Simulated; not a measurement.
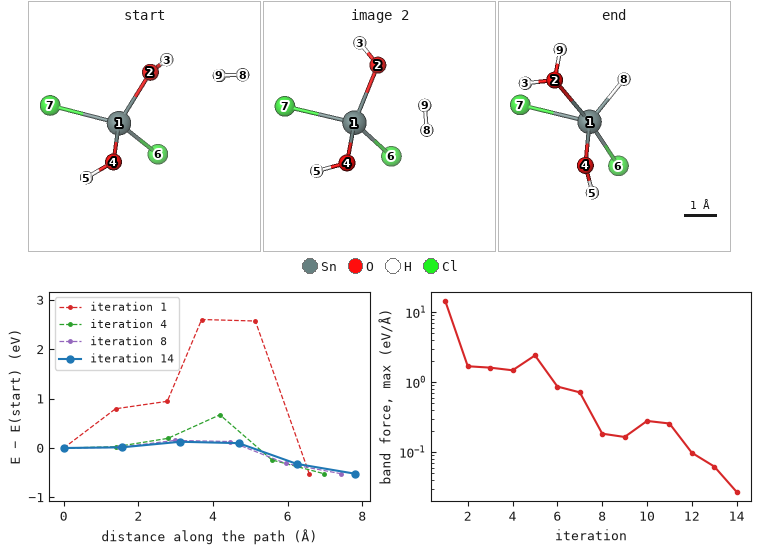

A nudged-elastic-band calculation for SnH4O2Cl2, made up at the start of SnH2O2Cl2 and H₂. Images are numbered from 0 (start) to 5 (end). The plot follows the band through its iterations. A ball-and-stick model, seen from a free direction.

Computed with RKS PBE/def2-SVP. Settings: 4 movable images; no climbing image; force threshold 0.05 eV/Å; iteration limit 60; starting path through a guess of the saddle point.

### How did the profile develop, and is the result final?

The run is converged, with reservations. The band converged in 14 iterations. The largest component of the band force went from 14 to 0.027 eV/Å. No image climbed, so unless symmetry puts the highest image on the saddle point, the true maximum along this path can be higher. The first iteration put the highest image at 2.60 eV. The energy climbs by 0.13 eV to image 2 and then falls by 0.65 eV, so the end point sits at −0.52 eV.

Limits of the set-up: the start holds two separate molecules, 2.5 Å apart at their closest, whose relative position is a soft coordinate and is computed without a dispersion correction.

Cost: 66 s on 4 threads of Arm Neoverse V2 (shared host), peak memory 0.17 GiB.
